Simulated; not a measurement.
# Molecular dynamics of GaH$_{2}$ClF (part 1 of 3)

The run: molecular dynamics of GaH$_{2}$ClF, multiplicity 2. Method and program: UKS PBE0-D4/def2-SVP.

It belongs to a series of runs on one base structure; here: dynamics from the highest image of the converged band.

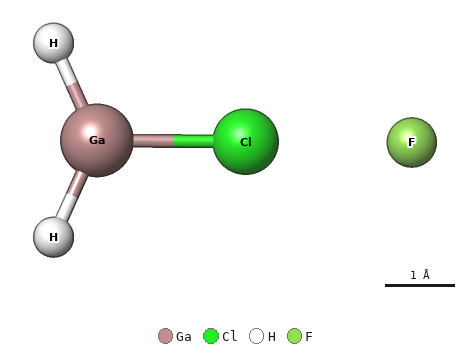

Figure 1. The starting structure (ball-and-stick view, seen on its broad side). Sticks mark near contacts.

The input:
```yaml
crystal:
  periodic: [false, false, false]
  atoms:
    - { symbol: Ga, position_ang: [0.147742, -0.22304, -0.02429] }
    - { symbol: Cl, position_ang: [-0.156972, 0.197174, 2.083414] }
    - { symbol: H, position_ang: [1.406905, -1.087926, -0.321798] }
    - { symbol: H, position_ang: [-0.938361, 0.389359, -0.955619] }
    - { symbol: F, position_ang: [-0.459313, 0.724435, 4.428292] }
magnetization:
  spin_polarized: true
  initial_magnetization: 1
basis:
  gaussian: { orbitals: def2-SVP }
hamiltonian:
  xc: pbe0
  dispersion: d4
md:
  timestep: 0.5
  n_steps: 200
  ensemble: nve
  temperature: 300.0
  initial_velocities: maxwell_boltzmann
  seed: 5220
```

Run as:
```bash
dft run input.yaml --threads 2 --pin off --max-ram 3072MiB --backend cpu --events-out ev --progress --plain --runs-dir out
```

What the program printed:
```
Engine: dft, aarch64-unknown-linux-gnu
Functional definition: PBE0
  parameter a = 0.25
  parameter kappa = 0.804
  parameter beta = 0.06672455060314922
  exchange = (1 - a)*pbe_x(kappa = kappa, mu = beta*pi^2/3) + a*exact_x
  correlation = pbe_c(beta = beta)
755 factors; integrals over basis functions are off by at most 4.1e-4 eV
mean field evaluation 1: about -67612.1815 eV, gradient 3.8e1 eV
mean field evaluation 2: about -67269.1699 eV, gradient 1.3e2 eV
mean field evaluation 4: about -67613.8908 eV, gradient 2.8e1 eV
mean field evaluation 8: about -67621.0051 eV, gradient 6.7e0 eV
mean field evaluation 16: about -67621.2063 eV, gradient 2.9e-2 eV
mean field evaluation 32: about -67621.4536 eV, gradient 5.8e-1 eV
mean field -67621.54822789 eV, -2485.0460618432 hartree, gradient 1.4e-5 eV, S^2 0.751928; 4 other end points of the search recorded, 0 dependent functions left out
the calculation of the forces begins
reference -67621.54825220 eV, -2485.0460627366 hartree; 30, 29 occupied and 44, 45 virtual orbitals, 755 factors
md step     0: t =     0.00 fs  T =   300.0 K  F+E_penalty+E_count = -67621.61231135 eV  E_kin = 0.116334 eV  conserved = -67621.49597735 eV  (131 SCF iters)
these checks for a lower state are left out or cut short: starts, cluster_reference, orbital_swaps, neighbouring_geometries, increment
755 factors; integrals over basis functions are off by at most 4.1e-4 eV
mean field -67621.54785275 eV, -2485.0460480571 hartree, gradient 1.5e-5 eV, S^2 0.751929; 0 other end points of the search recorded, 0 dependent functions left out
the calculation of the forces begins
reference -67621.54787708 eV, -2485.0460489512 hartree; 30, 29 occupied and 44, 45 virtual orbitals, 755 factors
md step     1: t =     0.50 fs  T =   299.0 K  F+E_penalty+E_count = -67621.61191974 eV  E_kin = 0.115945 eV  conserved = -67621.49597517 eV  (49 SCF iters)
[... from here on the SCF iterations and repeated set-up lines of each step are left out, up to the last step ...]
md step     2: t =     1.00 fs  T =   295.9 K  F+E_penalty+E_count = -67621.61072180 eV  E_kin = 0.114754 eV  conserved = -67621.49596778 eV  (50 SCF iters)
md step     3: t =     1.50 fs  T =   291.1 K  F+E_penalty+E_count = -67621.60883829 eV  E_kin = 0.112882 eV  conserved = -67621.49595599 eV  (49 SCF iters)
md step     4: t =     2.00 fs  T =   285.0 K  F+E_penalty+E_count = -67621.60645764 eV  E_kin = 0.110516 eV  conserved = -67621.49594158 eV  (49 SCF iters)
md step     5: t =     2.50 fs  T =   278.2 K  F+E_penalty+E_count = -67621.60380926 eV  E_kin = 0.107883 eV  conserved = -67621.49592660 eV  (50 SCF iters)
md step     6: t =     3.00 fs  T =   271.3 K  F+E_penalty+E_count = -67621.60113117 eV  E_kin = 0.105218 eV  conserved = -67621.49591320 eV  (49 SCF iters)
md step     7: t =     3.50 fs  T =   264.9 K  F+E_penalty+E_count = -67621.59863601 eV  E_kin = 0.102733 eV  conserved = -67621.49590329 eV  (50 SCF iters)
md step     8: t =     4.00 fs  T =   259.4 K  F+E_penalty+E_count = -67621.59648087 eV  E_kin = 0.100583 eV  conserved = -67621.49589823 eV  (49 SCF iters)
md step     9: t =     4.50 fs  T =   254.9 K  F+E_penalty+E_count = -67621.59474589 eV  E_kin = 0.098847 eV  conserved = -67621.49589860 eV  (47 SCF iters)
md step    10: t =     5.00 fs  T =   251.5 K  F+E_penalty+E_count = -67621.59342508 eV  E_kin = 0.097521 eV  conserved = -67621.49590411 eV  (49 SCF iters)
md step    11: t =     5.50 fs  T =   248.9 K  F+E_penalty+E_count = -67621.59243072 eV  E_kin = 0.096517 eV  conserved = -67621.49591370 eV  (48 SCF iters)
md step    12: t =     6.00 fs  T =   246.8 K  F+E_penalty+E_count = -67621.59161032 eV  E_kin = 0.095685 eV  conserved = -67621.49592559 eV  (50 SCF iters)
md step    13: t =     6.50 fs  T =   244.6 K  F+E_penalty+E_count = -67621.59077364 eV  E_kin = 0.094836 eV  conserved = -67621.49593790 eV  (51 SCF iters)
md step    14: t =     7.00 fs  T =   241.8 K  F+E_penalty+E_count = -67621.58972415 eV  E_kin = 0.093776 eV  conserved = -67621.49594864 eV  (50 SCF iters)
md step    15: t =     7.50 fs  T =   238.1 K  F+E_penalty+E_count = -67621.58829095 eV  E_kin = 0.092335 eV  conserved = -67621.49595584 eV  (49 SCF iters)
md step    16: t =     8.00 fs  T =   233.1 K  F+E_penalty+E_count = -67621.58635723 eV  E_kin = 0.090399 eV  conserved = -67621.49595857 eV  (49 SCF iters)
md step    17: t =     8.50 fs  T =   226.7 K  F+E_penalty+E_count = -67621.58387896 eV  E_kin = 0.087923 eV  conserved = -67621.49595620 eV  (49 SCF iters)
md step    18: t =     9.00 fs  T =   219.1 K  F+E_penalty+E_count = -67621.58089412 eV  E_kin = 0.084945 eV  conserved = -67621.49594878 eV  (50 SCF iters)
md step    19: t =     9.50 fs  T =   210.4 K  F+E_penalty+E_count = -67621.57752051 eV  E_kin = 0.081583 eV  conserved = -67621.49593736 eV  (50 SCF iters)
md step    20: t =    10.00 fs  T =   201.2 K  F+E_penalty+E_count = -67621.57394106 eV  E_kin = 0.078018 eV  conserved = -67621.49592312 eV  (50 SCF iters)
md step    21: t =    10.50 fs  T =   192.1 K  F+E_penalty+E_count = -67621.57038132 eV  E_kin = 0.074473 eV  conserved = -67621.49590816 eV  (50 SCF iters)
md step    22: t =    11.00 fs  T =   183.6 K  F+E_penalty+E_count = -67621.56707856 eV  E_kin = 0.071184 eV  conserved = -67621.49589449 eV  (85 SCF iters)
md step    23: t =    11.50 fs  T =   176.3 K  F+E_penalty+E_count = -67621.56424928 eV  E_kin = 0.068365 eV  conserved = -67621.49588409 eV  (85 SCF iters)
md step    24: t =    12.00 fs  T =   170.7 K  F+E_penalty+E_count = -67621.56205829 eV  E_kin = 0.066180 eV  conserved = -67621.49587846 eV  (86 SCF iters)
md step    25: t =    12.50 fs  T =   166.9 K  F+E_penalty+E_count = -67621.56059473 eV  E_kin = 0.064716 eV  conserved = -67621.49587845 eV  (47 SCF iters)
md step    26: t =    13.00 fs  T =   165.0 K  F+E_penalty+E_count = -67621.55985869 eV  E_kin = 0.063975 eV  conserved = -67621.49588407 eV  (86 SCF iters)
md step    27: t =    13.50 fs  T =   164.7 K  F+E_penalty+E_count = -67621.55976095 eV  E_kin = 0.063866 eV  conserved = -67621.49589450 eV  (86 SCF iters)
md step    28: t =    14.00 fs  T =   165.6 K  F+E_penalty+E_count = -67621.56013626 eV  E_kin = 0.064228 eV  conserved = -67621.49590816 eV  (86 SCF iters)
md step    29: t =    14.50 fs  T =   167.2 K  F+E_penalty+E_count = -67621.56076816 eV  E_kin = 0.064845 eV  conserved = -67621.49592301 eV  (86 SCF iters)
md step    30: t =    15.00 fs  T =   168.9 K  F+E_penalty+E_count = -67621.56142142 eV  E_kin = 0.065485 eV  conserved = -67621.49593665 eV  (51 SCF iters)
md step    31: t =    15.50 fs  T =   170.0 K  F+E_penalty+E_count = -67621.56187790 eV  E_kin = 0.065931 eV  conserved = -67621.49594733 eV  (50 SCF iters)
md step    32: t =    16.00 fs  T =   170.2 K  F+E_penalty+E_count = -67621.56196816 eV  E_kin = 0.066015 eV  conserved = -67621.49595340 eV  (48 SCF iters)
md step    33: t =    16.50 fs  T =   169.3 K  F+E_penalty+E_count = -67621.56159657 eV  E_kin = 0.065643 eV  conserved = -67621.49595395 eV  (49 SCF iters)
md step    34: t =    17.00 fs  T =   167.1 K  F+E_penalty+E_count = -67621.56075450 eV  E_kin = 0.064806 eV  conserved = -67621.49594891 eV  (49 SCF iters)
md step    35: t =    17.50 fs  T =   164.0 K  F+E_penalty+E_count = -67621.55952030 eV  E_kin = 0.063581 eV  conserved = -67621.49593932 eV  (49 SCF iters)
md step    36: t =    18.00 fs  T =   160.2 K  F+E_penalty+E_count = -67621.55804526 eV  E_kin = 0.062118 eV  conserved = -67621.49592684 eV  (49 SCF iters)
md step    37: t =    18.50 fs  T =   156.3 K  F+E_penalty+E_count = -67621.55652815 eV  E_kin = 0.060615 eV  conserved = -67621.49591329 eV  (50 SCF iters)
md step    38: t =    19.00 fs  T =   152.9 K  F+E_penalty+E_count = -67621.55518327 eV  E_kin = 0.059282 eV  conserved = -67621.49590099 eV  (49 SCF iters)
md step    39: t =    19.50 fs  T =   150.4 K  F+E_penalty+E_count = -67621.55420480 eV  E_kin = 0.058313 eV  conserved = -67621.49589199 eV  (48 SCF iters)
md step    40: t =    20.00 fs  T =   149.2 K  F+E_penalty+E_count = -67621.55373487 eV  E_kin = 0.057847 eV  conserved = -67621.49588754 eV  (49 SCF iters)
md step    41: t =    20.50 fs  T =   149.4 K  F+E_penalty+E_count = -67621.55384095 eV  E_kin = 0.057952 eV  conserved = -67621.49588854 eV  (49 SCF iters)
md step    42: t =    21.00 fs  T =   151.1 K  F+E_penalty+E_count = -67621.55450440 eV  E_kin = 0.058609 eV  conserved = -67621.49589500 eV  (50 SCF iters)
md step    43: t =    21.50 fs  T =   154.0 K  F+E_penalty+E_count = -67621.55562298 eV  E_kin = 0.059717 eV  conserved = -67621.49590573 eV  (49 SCF iters)
md step    44: t =    22.00 fs  T =   157.6 K  F+E_penalty+E_count = -67621.55702729 eV  E_kin = 0.061108 eV  conserved = -67621.49591902 eV  (89 SCF iters)
md step    45: t =    22.50 fs  T =   161.4 K  F+E_penalty+E_count = -67621.55850650 eV  E_kin = 0.062574 eV  conserved = -67621.49593293 eV  (110 SCF iters)
md step    46: t =    23.00 fs  T =   164.8 K  F+E_penalty+E_count = -67621.55983965 eV  E_kin = 0.063894 eV  conserved = -67621.49594544 eV  (90 SCF iters)
md step    47: t =    23.50 fs  T =   167.3 K  F+E_penalty+E_count = -67621.56082748 eV  E_kin = 0.064873 eV  conserved = -67621.49595481 eV  (90 SCF iters)
md step    48: t =    24.00 fs  T =   168.6 K  F+E_penalty+E_count = -67621.56131999 eV  E_kin = 0.065360 eV  conserved = -67621.49595959 eV  (90 SCF iters)
md step    49: t =    24.50 fs  T =   168.3 K  F+E_penalty+E_count = -67621.56123738 eV  E_kin = 0.065278 eV  conserved = -67621.49595954 eV  (90 SCF iters)
md step    50: t =    25.00 fs  T =   166.7 K  F+E_penalty+E_count = -67621.56057917 eV  E_kin = 0.064624 eV  conserved = -67621.49595471 eV  (93 SCF iters)
md step    51: t =    25.50 fs  T =   163.7 K  F+E_penalty+E_count = -67621.55942361 eV  E_kin = 0.063478 eV  conserved = -67621.49594541 eV  (93 SCF iters)
md step    52: t =    26.00 fs  T =   159.8 K  F+E_penalty+E_count = -67621.55791750 eV  E_kin = 0.061984 eV  conserved = -67621.49593309 eV  (93 SCF iters)
md step    53: t =    26.50 fs  T =   155.6 K  F+E_penalty+E_count = -67621.55625545 eV  E_kin = 0.060336 eV  conserved = -67621.49591943 eV  (91 SCF iters)
md step    54: t =    27.00 fs  T =   151.5 K  F+E_penalty+E_count = -67621.55465354 eV  E_kin = 0.058747 eV  conserved = -67621.49590627 eV  (92 SCF iters)
md step    55: t =    27.50 fs  T =   148.1 K  F+E_penalty+E_count = -67621.55332002 eV  E_kin = 0.057425 eV  conserved = -67621.49589541 eV  (92 SCF iters)
md step    56: t =    28.00 fs  T =   145.8 K  F+E_penalty+E_count = -67621.55242667 eV  E_kin = 0.056538 eV  conserved = -67621.49588835 eV  (94 SCF iters)
md step    57: t =    28.50 fs  T =   144.9 K  F+E_penalty+E_count = -67621.55208524 eV  E_kin = 0.056199 eV  conserved = -67621.49588604 eV  (92 SCF iters)
md step    58: t =    29.00 fs  T =   145.6 K  F+E_penalty+E_count = -67621.55233223 eV  E_kin = 0.056443 eV  conserved = -67621.49588876 eV  (90 SCF iters)
md step    59: t =    29.50 fs  T =   147.6 K  F+E_penalty+E_count = -67621.55312471 eV  E_kin = 0.057229 eV  conserved = -67621.49589604 eV  (92 SCF iters)
md step    60: t =    30.00 fs  T =   150.7 K  F+E_penalty+E_count = -67621.55434765 eV  E_kin = 0.058441 eV  conserved = -67621.49590672 eV  (93 SCF iters)
md step    61: t =    30.50 fs  T =   154.5 K  F+E_penalty+E_count = -67621.55583228 eV  E_kin = 0.059913 eV  conserved = -67621.49591914 eV  (91 SCF iters)
md step    62: t =    31.00 fs  T =   158.5 K  F+E_penalty+E_count = -67621.55738230 eV  E_kin = 0.061451 eV  conserved = -67621.49593138 eV  (90 SCF iters)
md step    63: t =    31.50 fs  T =   162.1 K  F+E_penalty+E_count = -67621.55880424 eV  E_kin = 0.062863 eV  conserved = -67621.49594155 eV  (92 SCF iters)
md step    64: t =    32.00 fs  T =   165.0 K  F+E_penalty+E_count = -67621.55993734 eV  E_kin = 0.063989 eV  conserved = -67621.49594795 eV  (94 SCF iters)
md step    65: t =    32.50 fs  T =   166.9 K  F+E_penalty+E_count = -67621.56067903 eV  E_kin = 0.064729 eV  conserved = -67621.49594973 eV  (109 SCF iters)
md step    66: t =    33.00 fs  T =   167.8 K  F+E_penalty+E_count = -67621.56100096 eV  E_kin = 0.065054 eV  conserved = -67621.49594658 eV  (92 SCF iters)
md step    67: t =    33.50 fs  T =   167.7 K  F+E_penalty+E_count = -67621.56095453 eV  E_kin = 0.065016 eV  conserved = -67621.49593888 eV  (110 SCF iters)
md step    68: t =    34.00 fs  T =   166.9 K  F+E_penalty+E_count = -67621.56066424 eV  E_kin = 0.064737 eV  conserved = -67621.49592755 eV  (93 SCF iters)
md step    69: t =    34.50 fs  T =   166.1 K  F+E_penalty+E_count = -67621.56031039 eV  E_kin = 0.064396 eV  conserved = -67621.49591438 eV  (120 SCF iters)
md step    70: t =    35.00 fs  T =   165.6 K  F+E_penalty+E_count = -67621.56010205 eV  E_kin = 0.064201 eV  conserved = -67621.49590136 eV  (94 SCF iters)
md step    71: t =    35.50 fs  T =   166.0 K  F+E_penalty+E_count = -67621.56024560 eV  E_kin = 0.064355 eV  conserved = -67621.49589052 eV  (94 SCF iters)
md step    72: t =    36.00 fs  T =   167.7 K  F+E_penalty+E_count = -67621.56091292 eV  E_kin = 0.065029 eV  conserved = -67621.49588355 eV  (110 SCF iters)
md step    73: t =    36.50 fs  T =   171.1 K  F+E_penalty+E_count = -67621.56221454 eV  E_kin = 0.066333 eV  conserved = -67621.49588158 eV  (92 SCF iters)
md step    74: t =    37.00 fs  T =   176.1 K  F+E_penalty+E_count = -67621.56418173 eV  E_kin = 0.068297 eV  conserved = -67621.49588500 eV  (93 SCF iters)
md step    75: t =    37.50 fs  T =   182.8 K  F+E_penalty+E_count = -67621.56676060 eV  E_kin = 0.070867 eV  conserved = -67621.49589335 eV  (96 SCF iters)
md step    76: t =    38.00 fs  T =   190.6 K  F+E_penalty+E_count = -67621.56981892 eV  E_kin = 0.073913 eV  conserved = -67621.49590543 eV  (110 SCF iters)
md step    77: t =    38.50 fs  T =   199.2 K  F+E_penalty+E_count = -67621.57316439 eV  E_kin = 0.077245 eV  conserved = -67621.49591970 eV  (98 SCF iters)
md step    78: t =    39.00 fs  T =   207.9 K  F+E_penalty+E_count = -67621.57657064 eV  E_kin = 0.080636 eV  conserved = -67621.49593417 eV  (92 SCF iters)
md step    79: t =    39.50 fs  T =   216.3 K  F+E_penalty+E_count = -67621.57980777 eV  E_kin = 0.083861 eV  conserved = -67621.49594699 eV  (93 SCF iters)
md step    80: t =    40.00 fs  T =   223.6 K  F+E_penalty+E_count = -67621.58267198 eV  E_kin = 0.086715 eV  conserved = -67621.49595653 eV  (94 SCF iters)
md step    81: t =    40.50 fs  T =   229.6 K  F+E_penalty+E_count = -67621.58501078 eV  E_kin = 0.089049 eV  conserved = -67621.49596169 eV  (97 SCF iters)
md step    82: t =    41.00 fs  T =   234.1 K  F+E_penalty+E_count = -67621.58674078 eV  E_kin = 0.090779 eV  conserved = -67621.49596227 eV  (99 SCF iters)
md step    83: t =    41.50 fs  T =   237.0 K  F+E_penalty+E_count = -67621.58785471 eV  E_kin = 0.091897 eV  conserved = -67621.49595810 eV  (100 SCF iters)
md step    84: t =    42.00 fs  T =   238.5 K  F+E_penalty+E_count = -67621.58841997 eV  E_kin = 0.092470 eV  conserved = -67621.49594998 eV  (95 SCF iters)
md step    85: t =    42.50 fs  T =   238.9 K  F+E_penalty+E_count = -67621.58856614 eV  E_kin = 0.092627 eV  conserved = -67621.49593923 eV  (95 SCF iters)
md step    86: t =    43.00 fs  T =   238.6 K  F+E_penalty+E_count = -67621.58846434 eV  E_kin = 0.092537 eV  conserved = -67621.49592752 eV  (110 SCF iters)
md step    87: t =    43.50 fs  T =   238.2 K  F+E_penalty+E_count = -67621.58830104 eV  E_kin = 0.092384 eV  conserved = -67621.49591664 eV  (95 SCF iters)
md step    88: t =    44.00 fs  T =   238.1 K  F+E_penalty+E_count = -67621.58824949 eV  E_kin = 0.092341 eV  conserved = -67621.49590853 eV  (95 SCF iters)
md step    89: t =    44.50 fs  T =   238.6 K  F+E_penalty+E_count = -67621.58844181 eV  E_kin = 0.092537 eV  conserved = -67621.49590437 eV  (94 SCF iters)
md step    90: t =    45.00 fs  T =   239.9 K  F+E_penalty+E_count = -67621.58894754 eV  E_kin = 0.093043 eV  conserved = -67621.49590476 eV  (54 SCF iters)
```

The PBE0-D4/def2-SVP dynamics run behind this (5 atoms in its input) took 12 min on 2 threads of Arm Neoverse V2, with a peak memory of 0.22 GiB. The host was shared, and the program was a development build.
